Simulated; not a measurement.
# MoC2: what a guessed cell relaxes into, part 2 of 2

The task: take a trial cell of MoC2 to zero force and stress.

DFT PBE, scalar-relativistic, plane waves, PAW.

### Step 4. Coarse relaxation, continued

The end of the coarse run is made exact in the group found at a tolerance of 0.06 Å and reduced to its primitive cell.

Contents of input.yaml:

```yaml
crystal:
  lattice:
    - [3.6898031143, 0.0, 0.0]
    - [-1.8449015571, 3.1954632319, 0.0]
    - [0.0, 0.0, 2.9766142915]
  atoms:
    - { symbol: Mo, position: [0.0, 0.0, 0.5] }
    - { symbol: C, position: [0.3333333333, 0.6666666667, 0.5] }
    - { symbol: C, position: [0.6666666667, 0.3333333333, 0.5] }
basis:
  ecutwfc: 420
kpoints:
  mp_grid: { grid: [6, 6, 6] }
hamiltonian:
  xc: pbe
scf:
  occupations: { method: gaussian, width: 0.1 }
  lower_state_search: "off"
output:
  forces: true
  stress: true
  eigenvalues: true
relax:
  adjacent_minimum: "off"
  f_tol: 0.04
  max_steps: 70
  cell: { stress_tol: 0.4 }
```

Started as:

```console
> dft run input.yaml --threads 1 --pin off --max-ram 2560MiB --backend cpu --events-out ev --progress --plain --runs-dir out
```

What it wrote:

```text
Warning: RAYON_NUM_THREADS=1 ignored (pool sized by the plan → 1); use --threads N
Engine: dft, aarch64-unknown-linux-gnu
Pseudopotentials: kind: paw
Pseudopotential: Mo, paw, valence charge 14, recommended cutoff 420 eV (normal), Mo.paw
Pseudopotential: C, paw, valence charge 4, recommended cutoff 420 eV (normal), C.paw
Functional definition: PBE
  parameter kappa = 0.804
  parameter beta = 0.06672455060314922
  exchange = pbe_x(kappa = kappa, mu = beta*pi^2/3)
  correlation = pbe_c(beta = beta)
Crystal: 3 atoms, lattice volume = 35.096 Å³
Basis set: ecut = 420 eV, 669 PW (Γ), exchange–correlation on 50×50×40 points (8 copies of the dense FFT grid, shifted against one another)
Bands: 15, of which v1, the nominal top of the filled ones, is band 11 counted from 1 (10 counted from 0)
Symmetry: 24 space group operations
Space group: P6/mmm (ITA 191), of the structure as read, at distance tolerance 3.3e-5 Å
k-points: 28 of 216
Non-local potential: Mo, projectors of the file, l = 0: 3, l = 1: 2, l = 2: 2, l = 3: 1
Non-local potential: C, projectors of the file, l = 0: 2, l = 1: 2, l = 2: 1
PAW form: soft (Blöchl's): semilocal exchange-correlation on the pseudo side does not see the compensation charge
PAW one-centre angular grid: Mo, 590 points (default); XC on 64 Gauss nodes
PAW one-centre angular grid: C, 110 points (default); XC on 64 Gauss nodes
Initial density: superposition of atomic densities (neutral atoms: chi_scale 0, normalization atom), corrected by the library's trained network
Initial wavefunctions: pseudopotential atomic-orbital guess
Functional: x = pbe(κ = 0.804, μ = 0.2195149727645171), c = pbe(β = 0.06672455060314922)
SCF iter   1: F=—  HF=-5451.241999 eV  |F-HF|=—  |Δ(HF+E_count)|=         —  Δρ=8.56e-3  dr2=3.23e-2  ethr=1.77e-3  ⟨swp⟩=5.1  Hψ=2122  notcnv=0
preconditioner: auto → none  [insulator: Δε(μ)=0.124 eV  Ē_g=7.134 eV  σ=0.100 eV  W_gap=0.57  n_scr=8 (ndim 8)  ℏωp=23.5 eV  f_vac=0.000  D(μ)=0.72/eV (n_scr^D=0)  ε∞_Penn≈11.8]
SCF iter   2: F=—  HF=-5451.240385 eV  |F-HF|=—  |Δ(HF+E_count)|=   1.61e-3  Δρ=3.12e-3  dr2=2.84e-3  ethr=1.47e-4  ⟨swp⟩=1.0  Hψ=644  notcnv=0
SCF iter   3: F=—  HF=-5451.240978 eV  |F-HF|=—  |Δ(HF+E_count)|=   5.93e-4  Δρ=6.06e-4  dr2=5.76e-5  ethr=1.29e-5  ⟨swp⟩=2.2  Hψ=524  notcnv=0
SCF iter   4: F=—  HF=-5451.241095 eV  |F-HF|=—  |Δ(HF+E_count)|=   1.17e-4  Δρ=6.27e-5  dr2=1.06e-6  ethr=2.62e-7  ⟨swp⟩=2.2  Hψ=617  notcnv=0
iter 5 did not close the SCF: its close was put off for the readings that it lacked (scf_convergence_deferred on its scf_iter line)
SCF iter   5: F=-5451.241095 eV  HF=-5451.241095 eV  |F-HF|=2.78e-8  |Δ(HF+E_count)|=   8.92e-8  Δρ=1.61e-5  dr2=2.79e-8  ethr=4.83e-9  ⟨swp⟩=2.0  Hψ=700  notcnv=0
SCF iter   6: F=-5451.241095 eV  HF=-5451.241095 eV  |F-HF|=3.58e-10  |Δ(HF+E_count)|=   3.10e-8  Δρ=1.95e-6  dr2=1.04e-9  ethr=1.27e-10  ⟨swp⟩=2.3  Hψ=1448  notcnv=0
SCF 1 converged in 6 iterations: F = -5451.241095 eV  dr2 = 1.04e-9
relax step   1: F+E_penalty+E_count = -5451.24109495 eV  Δ(F+E_penalty+E_count) = +0.000e0 eV  max|allowed force component| = 8.635e-16 eV/Å  Δτ_max = 0.0000 Å  P = -1.462 GPa  Ω = 35.096 Å³  (6 SCF iters, dr2 threshold 1.00e-7 eV, accepted)
Crystal: 3 atoms, lattice volume = 33.577 Å³
Basis set: ecut = 420 eV, 657 PW (Γ), exchange–correlation on 50×50×40 points (8 copies of the dense FFT grid, shifted against one another)
Initial density: handed on by an earlier stage of this run
Initial wavefunctions: those handed on with the density
iter 1 solved again at ethr=2.02e-5 eV; its pass at ethr=3.10e-3 eV (dr2=4.44e-3 eV) is discarded
SCF iter   1: F=—  HF=-5451.237896 eV  |F-HF|=—  |Δ(HF+E_count)|=         —  Δρ=3.27e-3  dr2=4.75e-3  ethr=2.02e-5  ⟨swp⟩=2.1  Hψ=3132  notcnv=0
preconditioner: auto → none  [metal: Δε(μ)=0.072 eV  Ē_g=7.236 eV  σ=0.100 eV  W_gap=0.39  n_scr=8 (ndim 8)  ℏωp=24.0 eV  f_vac=0.000  D(μ)=1.77/eV (n_scr^D=20)]
SCF iter   2: F=—  HF=-5451.237421 eV  |F-HF|=—  |Δ(HF+E_count)|=   4.75e-4  Δρ=1.11e-3  dr2=2.39e-4  ethr=2.02e-5  ⟨swp⟩=1.5  Hψ=474  notcnv=0
SCF iter   3: F=—  HF=-5451.237509 eV  |F-HF|=—  |Δ(HF+E_count)|=   8.74e-5  Δρ=3.42e-4  dr2=1.46e-5  ethr=1.08e-6  ⟨swp⟩=2.4  Hψ=608  notcnv=0
SCF iter   4: F=—  HF=-5451.237522 eV  |F-HF|=—  |Δ(HF+E_count)|=   1.35e-5  Δρ=5.13e-5  dr2=7.93e-7  ethr=6.62e-8  ⟨swp⟩=2.3  Hψ=628  notcnv=0
iter 5 did not close the SCF: its close was put off for the readings that it lacked (scf_convergence_deferred on its scf_iter line)
SCF iter   5: F=-5451.237522 eV  HF=-5451.237522 eV  |F-HF|=2.62e-8  |Δ(HF+E_count)|=   1.14e-7  Δρ=8.27e-6  dr2=3.52e-8  ethr=3.60e-9  ⟨swp⟩=2.3  Hψ=615  notcnv=0
SCF iter   6: F=-5451.237522 eV  HF=-5451.237522 eV  |F-HF|=7.08e-10  |Δ(HF+E_count)|=   1.72e-9  Δρ=1.51e-6  dr2=9.63e-10  ethr=1.60e-10  ⟨swp⟩=2.0  Hψ=1295  notcnv=0
SCF 2 converged in 6 iterations: F = -5451.237522 eV  dr2 = 9.63e-10
relax step   2: F+E_penalty+E_count = -5451.23752232 eV  Δ(F+E_penalty+E_count) = +3.573e-3 eV  max|allowed force component| = 6.168e-16 eV/Å  Δτ_max = 0.0000 Å  P = +1.986 GPa  Ω = 33.577 Å³  energy of the carried Pulay correction = +2.775e-3 eV  (6 SCF iters, dr2 threshold 3.00e-7 eV, rejected (line search))
Crystal: 3 atoms, lattice volume = 34.502 Å³
iter 1 solved again at ethr=9.99e-6 eV; its pass at ethr=3.10e-3 eV (dr2=2.20e-3 eV) is discarded
SCF iter   1: F=—  HF=-5451.248066 eV  |F-HF|=—  |Δ(HF+E_count)|=         —  Δρ=2.11e-3  dr2=2.14e-3  ethr=9.99e-6  ⟨swp⟩=1.3  Hψ=3126  notcnv=0
preconditioner: auto → none  [insulator: Δε(μ)=0.184 eV  Ē_g=7.171 eV  σ=0.100 eV  W_gap=0.64  n_scr=8 (ndim 8)  ℏωp=23.7 eV  f_vac=0.000  D(μ)=0.96/eV (n_scr^D=8)  ε∞_Penn≈11.9]
SCF iter   2: F=—  HF=-5451.247846 eV  |F-HF|=—  |Δ(HF+E_count)|=   2.21e-4  Δρ=6.96e-4  dr2=1.08e-4  ethr=9.72e-6  ⟨swp⟩=1.1  Hψ=422  notcnv=0
SCF iter   3: F=—  HF=-5451.247871 eV  |F-HF|=—  |Δ(HF+E_count)|=   2.53e-5  Δρ=2.18e-4  dr2=6.27e-6  ethr=4.93e-7  ⟨swp⟩=2.2  Hψ=619  notcnv=0
SCF iter   4: F=—  HF=-5451.247935 eV  |F-HF|=—  |Δ(HF+E_count)|=   6.42e-5  Δρ=3.56e-5  dr2=4.19e-7  ethr=2.85e-8  ⟨swp⟩=2.4  Hψ=625  notcnv=0
SCF iter   5: F=—  HF=-5451.247934 eV  |F-HF|=—  |Δ(HF+E_count)|=   1.03e-6  Δρ=6.81e-6  dr2=2.39e-8  ethr=1.91e-9  ⟨swp⟩=2.4  Hψ=613  notcnv=0
SCF iter   6: F=-5451.247934 eV  HF=-5451.247934 eV  |F-HF|=5.97e-10  |Δ(HF+E_count)|=   1.50e-9  Δρ=1.29e-6  dr2=7.82e-10  ethr=8.73e-12  ⟨swp⟩=4.5  Hψ=1387  notcnv=0
SCF 3 converged in 6 iterations: F = -5451.247934 eV  dr2 = 7.82e-10
relax step   3: F+E_penalty+E_count = -5451.24793401 eV  Δ(F+E_penalty+E_count) = -6.839e-3 eV  max|allowed force component| = 5.921e-16 eV/Å  Δτ_max = 0.0000 Å  P = -0.259 GPa  Ω = 34.502 Å³  energy of the carried Pulay correction = +1.071e-3 eV  (6 SCF iters, accepted)
Initial wavefunctions: pseudopotential atomic-orbital guess (no wavefunctions were taken with the density)
iter 1 solved again at ethr=2.86e-8 eV; its pass at ethr=3.10e-3 eV (dr2=6.29e-6 eV) is discarded
SCF iter   1: F=—  HF=-5451.247012 eV  |F-HF|=—  |Δ(HF+E_count)|=         —  Δρ=6.84e-5  dr2=3.29e-7  ethr=2.86e-8  ⟨swp⟩=3.5  Hψ=3328  notcnv=0
preconditioner: auto → none  [insulator: Δε(μ)=0.167 eV  Ē_g=7.166 eV  σ=0.100 eV  W_gap=0.58  n_scr=8 (ndim 8)  ℏωp=23.7 eV  f_vac=0.000  D(μ)=0.99/eV (n_scr^D=8)  ε∞_Penn≈11.9]
SCF iter   2: F=—  HF=-5451.247067 eV  |F-HF|=—  |Δ(HF+E_count)|=   5.54e-5  Δρ=3.34e-5  dr2=4.78e-8  ethr=1.50e-9  ⟨swp⟩=2.0  Hψ=599  notcnv=0
iter 3 did not close the SCF: its close was put off for the readings that it lacked (scf_convergence_deferred on its scf_iter line)
SCF iter   3: F=-5451.247067 eV  HF=-5451.247067 eV  |F-HF|=7.95e-9  |Δ(HF+E_count)|=   2.52e-7  Δρ=5.46e-6  dr2=1.26e-9  ethr=2.17e-10  ⟨swp⟩=2.0  Hψ=612  notcnv=0
iter 4 did not close the SCF: its close was put off for the readings that it lacked (scf_convergence_deferred on its scf_iter line)
SCF iter   4: F=-5451.247067 eV  HF=-5451.247067 eV  |F-HF|=2.55e-11  |Δ(HF+E_count)|=   8.28e-9  Δρ=3.95e-7  dr2=2.16e-11  ethr=5.74e-12  ⟨swp⟩=2.0  Hψ=615  notcnv=0
iter 5 did not close the SCF: its close was put off for the readings that it lacked (scf_convergence_deferred on its scf_iter line)
SCF iter   5: F=-5451.247067 eV  HF=-5451.247067 eV  |F-HF|=9.09e-13  |Δ(HF+E_count)|=  3.09e-11  Δρ=8.90e-8  dr2=7.98e-13  ethr=1.00e-12  ⟨swp⟩=1.0  Hψ=420  notcnv=0
iter 6 did not close the SCF: its close was put off for the readings that it lacked (scf_convergence_deferred on its scf_iter line)
SCF iter   6: F=-5451.247067 eV  HF=-5451.247067 eV  |F-HF|=0.00e0  |Δ(HF+E_count)|=    0.00e0  Δρ=1.89e-8  dr2=1.11e-13  ethr=1.00e-12  ⟨swp⟩=1.0  Hψ=420  notcnv=0
SCF iter   7: F=-5451.247067 eV  HF=-5451.247067 eV  |F-HF|=2.73e-12  |Δ(HF+E_count)|=  1.82e-12  Δρ=2.80e-9  dr2=2.06e-15  ethr=1.00e-12  ⟨swp⟩=1.1  Hψ=955  notcnv=0
SCF 4 converged in 7 iterations: F = -5451.247067 eV  dr2 = 2.06e-15
relax step   4: F+E_penalty+E_count = -5451.24706747 eV  Δ(F+E_penalty+E_count) = +8.665e-4 eV  max|allowed force component| = 7.895e-16 eV/Å  Δτ_max = 0.0000 Å  P = -0.295 GPa  Ω = 34.502 Å³  stress off target by 3.31e-1 GPa  SCF on the basis re-selected at this cell (its energy is not comparable with the rows above)  (7 SCF iters)
basis re-selected at this cell: Δ(F+E_penalty+E_count) = +8.665e-4 eV, ΔP = -0.036 GPa vs the last step (what re-selecting the basis moved, of the pressure what is left beyond the Pulay correction that the steps carried, after the strain that the cell walked since its last selection, with what the two solves' SCF thresholds leave and, on support functions, any second-order correction that the steps lacked; it is no measure of the basis error at this ecutwfc). This SCF's stress stands 3.31e-1 GPa from its target on what of the cell is left free (relax.cell.stress_tol is 4.00e-1 GPa) and its largest allowed force component is 7.89e-16 eV/Å (relax.f_tol is 4.00e-2 eV/Å): within both
SCF converged after 7 iterations
Free energy (F): -5451.247067 eV
Harris-Foulkes:  -5451.247067 eV  (|F-HF|=2.73e-12)
Internal energy: -5451.242096 eV  (E = F + TS)
E sigma→0 (E₀):  -5451.244582 eV
Entropy (-TS):   -0.004972 eV (-1.657 meV/atom)
Fermi energy:    12.418090 eV
--- Per-component energies (eV) ---
  E_band       = -121.070759
  E_kinetic    = 605.953986
  E_local      = -1274.698084  (includes V_loc(G=0)·N_el)
  E_nonlocal   = 198.610009
  E_hartree    = 423.308116
  E_xc         = -275.954922
  E_vxc        = -343.285342  (∫ρ·V_xc dr)
  E_paw        = -3397.356217  (= ΣΔE_a)
  E_vpaw       = -154.267578  (= ΣTr[D̂ρ^β])
  E_aug_tail   = 0.000016  (compensation charges beyond the density's cutoff)
  E_ewald      = -1731.105000
  E_smearing   = -0.004972  (= −TS)
  E_closure    = 0.000000  (closes the sum)
  Σ components = -5451.247067   (vs F -5451.247067, Δ=0.00e0)
--- Forces (eV/Å), atoms counted from 1 ---
  atom   1  Mo     0.00000000     0.00000000     0.00000000
  atom   2  C     -0.00000000     0.00000000     0.00000000
  atom   3  C      0.00000000    -0.00000000     0.00000000
  max |Σ_I F_I| component: 7.40e-17 eV/Å
--- Stress (GPa, compression-positive) ---
       -0.276991      -0.000000       0.000000
       -0.000000      -0.276991       0.000000
        0.000000       0.000000      -0.330780
  P = ⅓ Tr σ = -0.2949 GPa (-2.949 kbar)
--- Band table (eV; the first three rows and the last of 28) ---
  k-point 0: bands = ["-48.1239", "-22.2718", "-22.2718", "-21.9619", "-1.3309", "5.9148", "5.9148", "7.3859", "9.8239", "12.3996", "14.2163", "14.2163", "15.2287", "15.2287", "16.5924"]
  k-point 1: bands = ["-48.1118", "-22.2596", "-22.2596", "-22.0861", "-1.0938", "6.0305", "6.0305", "7.5772", "9.5899", "12.5962", "13.4247", "13.4247", "15.5716", "15.5716", "15.9572"]
  k-point 2: bands = ["-48.0876", "-22.3288", "-22.2350", "-22.2350", "-0.5508", "6.2744", "6.2744", "8.0253", "8.2521", "12.3790", "12.3790", "14.7363", "14.7560", "15.8614", "15.8614"]
  k-point 27: bands = ["-48.0682", "-22.4312", "-22.3166", "-22.3166", "2.9960", "2.9960", "6.9370", "8.2021", "8.2021", "11.5695", "11.5695", "15.2561", "15.2561", "16.9479", "17.2312"]
--- Relaxed structure (3 steps of the walk, 2 accepted, 1 SCFs on fresh bases) ---
  F+E_penalty+E_count = -5451.24706747 eV   max|allowed force component| = 7.895e-16 eV/Å   (the final SCF, on the basis selected at the relaxed cell)
  cell:  # Å, volume = 34.5017 Å³
    - [3.6882159589331818, -2.885517270500105e-11, 0.0]
    - [-1.844107979441602, 3.194088715093747, 0.0]
    - [0.0, 0.0, 2.9287158298155447]
  atoms:
    - { symbol: Mo, position: [2.774214164529821e-35, -2.5112816259651555e-36, 0.5] }
    - { symbol: C, position: [0.33333333333333326, 0.6666666666666665, 0.5] }
    - { symbol: C, position: [0.6666666666666666, 0.33333333333333326, 0.5] }
```

Wall time 4.1 s (1 thread of Arm Neoverse V2, shared host); peak memory 0.29 GiB.

Relaxation path:

| step | E - E(step 1) (eV/cell) | largest force component (eV/Å) | pressure (GPa) | volume (Å³) |
| --- | --- | --- | --- | --- |
| 1 | 0.0000 | 0.0000 | -1.46 | 35.10 |
| 2 | 0.0036 | 0.0000 | 1.99 | 33.58 |
| 3 | -0.0068 | 0.0000 | -0.26 | 34.50 |
| 4 | -0.0060 | 0.0000 | -0.29 | 34.50 |

Step 1 is the start. Step 4 repeats the geometry before it on a plane-wave basis chosen anew for that cell, so its energy need not be comparable with the rows above. Step 2 was tried and not accepted.

|  | before | after | change |
| --- | --- | --- | --- |
| a (Å) | 3.690 | 3.688 | 0.0 % |
| b (Å) | 3.690 | 3.688 | 0.0 % |
| c (Å) | 2.977 | 2.929 | -1.6 % |
| volume (Å³/atom) | 11.70 | 11.50 | -1.7 % |
| shortest distance (Å) | 2.130 | 2.129 | 0.0 % |
| space group (0.01 Å) | P6/mmm | P6/mmm | same |

Forces and stress were held to the start's 24 operations: a distortion of lower symmetry was not tested.

### Step 5. Spin check on a coarse mesh

Contents of input.yaml:

```yaml
crystal:
  lattice:
    - [3.6882159589, 0.0, 0.0]
    - [-1.8441079795, 3.1940887151, 0.0]
    - [0.0, 0.0, 2.9287158298]
  atoms:
    - { symbol: Mo, position: [0.0, 0.0, 0.5], spin: 1.0 }
    - { symbol: C, position: [0.3333333333, 0.6666666667, 0.5] }
    - { symbol: C, position: [0.6666666667, 0.3333333333, 0.5] }
basis:
  ecutwfc: 420
kpoints:
  mp_grid: { grid: [6, 6, 6] }
hamiltonian:
  xc: pbe
scf:
  occupations: { method: gaussian, width: 0.1 }
  lower_state_search: "off"
output:
  forces: true
  stress: true
  eigenvalues: true
  populations: true
magnetization:
  spin_polarized: true
```

Started as:

```console
> dft run input.yaml --threads 1 --pin off --max-ram 2560MiB --backend cpu --events-out ev --progress --plain --runs-dir out
```

What it wrote (excerpt; [...] marks lines left out):

```text
[...]
SCF converged after 15 iterations
Magnetization: -0.0000 μB (11.0000 up, 11.0000 down)
Absolute magnetization: 0.0000 μB (∫|ρ↑−ρ↓|, with the PAW one-centre terms)
Spin contamination: 0.0000 ħ² per cell (⟨S²⟩ above its minimum at these occupations)
Per-site moments (μB) at R_I (Å): [(-1.8453630489592178e-7, 0.8783743966457052), (-1.627125236470776e-7, 0.8783743966457052), (-1.6271252364723587e-7, 0.8783743966457052)]
Free energy (F): -5451.247067 eV
[...]
E sigma→0 (E₀):  -5451.244582 eV
Entropy (-TS):   -0.004972 eV (-1.657 meV/atom)
Fermi energy:    12.418090 eV
[...]
--- Forces (eV/Å), atoms counted from 1 ---
  atom   1  Mo    -0.00000000     0.00000000     0.00000000
  atom   2  C      0.00000000    -0.00000000     0.00000000
  atom   3  C     -0.00000000     0.00000000    -0.00000000
[...]
--- Stress (GPa, compression-positive) ---
       -0.276998      -0.000000      -0.000000
       -0.000000      -0.276998      -0.000000
       -0.000000      -0.000000      -0.330777
  P = ⅓ Tr σ = -0.2949 GPa (-2.949 kbar)
--- Band table (eV; the first three rows and the last of 56) ---
  k-point 0 ↑: bands = ["-48.1239", "-22.2718", "-22.2718", "-21.9619", "-1.3309", "5.9148", "5.9148", "7.3859", "9.8239", "12.3996", "14.2163", "14.2163", "15.2287", "15.2287", "16.5924", "20.5108"]
[...]
--- Löwdin populations: 3 sites ---
  site symbol       q [e]    m [muB]
     0     Mo     13.4208    -0.0000
     1      C      4.2568    -0.0000
     2      C      4.2568    -0.0000
  spilling = 0.002980 (of n_electrons = 22.000000)
```

It took 3.3 s on 1 thread of Arm Neoverse V2, shared host; peak memory 0.28 GiB.

By site:

| atom | Löwdin electrons |
| --- | --- |
| Mo1 | 13.42 |
| C2 | 4.26 |
| C3 | 4.26 |

The same cell is solved with trial moments on Mo. The largest site moment that stays is 0.00 μB and the cell's total 0.00 μB. The workflow keeps spin only above 0.25 μB on a site, so the next run goes without spin.

### Step 6. Full relaxation

The end of the coarse run is made exact in the group found at a tolerance of 0.06 Å and reduced to its primitive cell.

Contents of input.yaml:

```yaml
crystal:
  lattice:
    - [3.6882159589, 0.0, 0.0]
    - [-1.8441079795, 3.1940887151, 0.0]
    - [0.0, 0.0, 2.9287158298]
  atoms:
    - { symbol: Mo, position: [0.0, 0.0, 0.5] }
    - { symbol: C, position: [0.3333333333, 0.6666666667, 0.5] }
    - { symbol: C, position: [0.6666666667, 0.3333333333, 0.5] }
basis:
  ecutwfc: 420
kpoints:
  mp_grid: { grid: [12, 12, 16] }
hamiltonian:
  xc: pbe
scf:
  occupations: { method: gaussian, width: 0.1 }
output:
  forces: true
  stress: true
  eigenvalues: true
  write_density: true
  write_potential: true
  elf: true
  volumetric_format: npy
relax:
  adjacent_minimum: "off"
  f_tol: 0.01
  max_steps: 80
  cell: { stress_tol: 0.05 }
```

Started as:

```console
> dft run input.yaml --threads 1 --pin off --max-ram 2560MiB --backend cpu --events-out ev --progress --plain --runs-dir out
```

What it wrote (excerpt; [...] marks lines left out):

```text
Warning: RAYON_NUM_THREADS=1 ignored (pool sized by the plan → 1); use --threads N
[...]
[... 4 set-up lines as earlier in the session ...]
[...]
Crystal: 3 atoms, lattice volume = 34.502 Å³
Basis set: ecut = 420 eV, 669 PW (Γ), exchange–correlation on 50×50×40 points (8 copies of the dense FFT grid, shifted against one another)
Bands: 15, of which v1, the nominal top of the filled ones, is band 11 counted from 1 (10 counted from 0)
[... 2 set-up lines as earlier in the session ...]
k-points: 171 of 2304
[...]
SCF iter   1: F=—  HF=-5451.147086 eV  |F-HF|=—  |Δ(HF+E_count)|=         —  Δρ=7.46e-3  dr2=1.45e-2  ethr=1.77e-3  ⟨swp⟩=5.1  Hψ=13133  notcnv=0
[...]
        0.000000      -0.000000       0.000468
  P = ⅓ Tr σ = -0.0099 GPa (-0.099 kbar)
--- Band table (eV; the first three rows and the last of 171) ---
  k-point 0: bands = ["-48.0621", "-22.2255", "-22.2255", "-21.8719", "-1.3359", "5.9110", "5.9110", "7.3857", "9.9004", "12.4298", "14.2933", "14.2933", "15.2345", "15.2345", "16.6143"]
[...]
--- Relaxed structure (4 steps of the walk, 4 accepted, 2 SCFs on fresh bases) ---
  F+E_penalty+E_count = -5451.14847071 eV   max|allowed force component| = 8.635e-16 eV/Å   (the final SCF, on the basis selected at the relaxed cell)
  cell:  # Å, volume = 34.4102 Å³
    - [3.686793343774689, 2.8856364665902054e-11, 5.818513460968268e-34]
    - [-1.8433966719123347, 3.1928566941978276, 7.168704208239136e-34]
    - [3.465247019535821e-34, 9.24065871876219e-34, 2.923205117058349]
  atoms:
    - { symbol: Mo, position: [-8.517952335506892e-35, 2.763598540766434e-35, 0.4999999999999999] }
    - { symbol: C, position: [0.33333333333333326, 0.6666666666666666, 0.4999999999999999] }
    - { symbol: C, position: [0.6666666666666665, 0.33333333333333337, 0.4999999999999999] }
```

Wall time 29 s (1 thread of Arm Neoverse V2, shared host); peak memory 0.37 GiB.

Step by step:

| step | energy from step 1 (eV/cell) | largest force component (eV/Å) | pressure (GPa) | volume (Å³) |
| --- | --- | --- | --- | --- |
| 1 | 0.0000 | 0.0000 | -0.33 | 34.50 |
| 2 | -0.0003 | 0.0000 | 0.09 | 34.36 |
| 3 | -0.0002 | 0.0000 | -0.03 | 34.41 |
| 4 | -0.0001 | 0.0000 | -0.03 | 34.41 |
| 5 | -0.0001 | 0.0000 | -0.01 | 34.41 |
| 6 | -0.0001 | 0.0000 | -0.01 | 34.41 |

Step 1 is the start. Steps 4, 6 each repeat the geometry before them on a plane-wave basis chosen anew, so the energy can jump there without any move.

|  | before | after | change |
| --- | --- | --- | --- |
| a (Å) | 3.688 | 3.687 | 0.0 % |
| b (Å) | 3.688 | 3.687 | 0.0 % |
| c (Å) | 2.929 | 2.923 | -0.2 % |
| volume (Å³/atom) | 11.50 | 11.47 | -0.3 % |
| shortest distance (Å) | 2.129 | 2.129 | 0.0 % |
| space group (0.01 Å) | P6/mmm | P6/mmm | same |

The run keeps the 24 symmetry operations of the start, so it could not have lowered the symmetry.

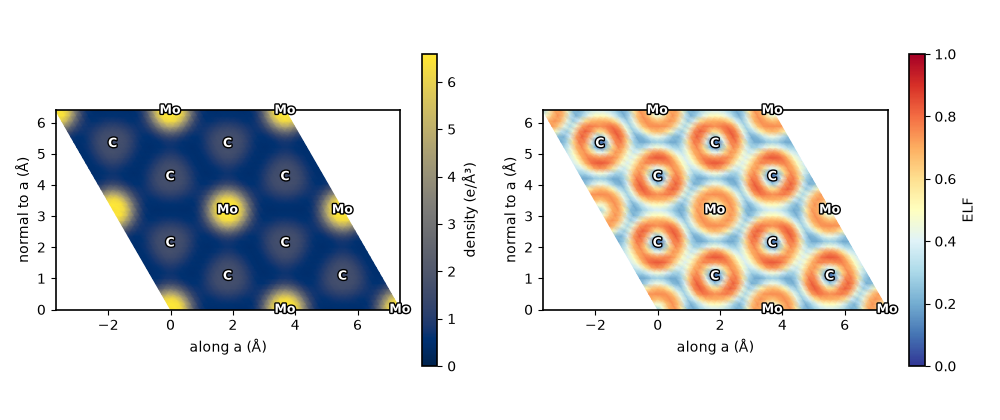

Density (left) and ELF (right) in a lattice plane of the grid's cell (edges 3.69 and 3.69 Å, at 0.500 of the third edge), which holds Mo and C. Only atoms in the plane are labelled. Both are smooth fields of the valence electrons: close to the nuclei they are not physical.

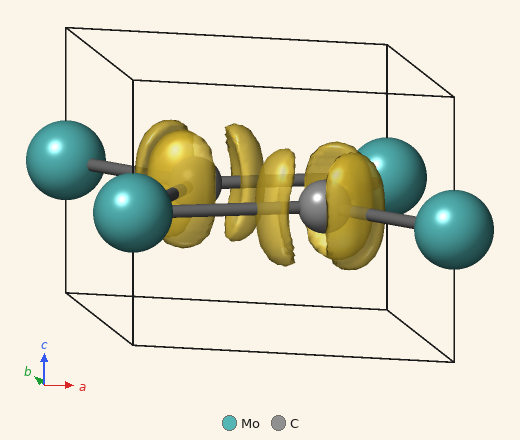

Surface of ELF = 0.77, drawn in one cell.

Maxima of ELF outside the ion cores: 0.83 in the shell around C, 0.6 Å from C.

### Step 7. Outcome

The summary covers parts 1 to 2. Changes of volume or cell count from the first structure of part 1.

| quantity | value |
| --- | --- |
| symmetry at the end (tolerance 0.05 Å) | space group P6/mmm (No. 191) |
| conventional cell | a = 3.687 Å, b = 3.687 Å, c = 2.923 Å, α = 90.00°, β = 90.00°, γ = 120.00° |
| volume | 11.47 Å³/atom |
| energy over the elements | +2.26 eV/atom |
| gap on the mesh | none (metal) |

What this shows: The space group P6/mmm (No. 191) is kept, and the volume per atom shrinks by 23.0 % from the first guess. The formation energy is positive, so the separate elements lie lower. No finished test with a distortion of lower symmetry is shown, so the end may be a saddle point. Other magnetic orders were not searched.
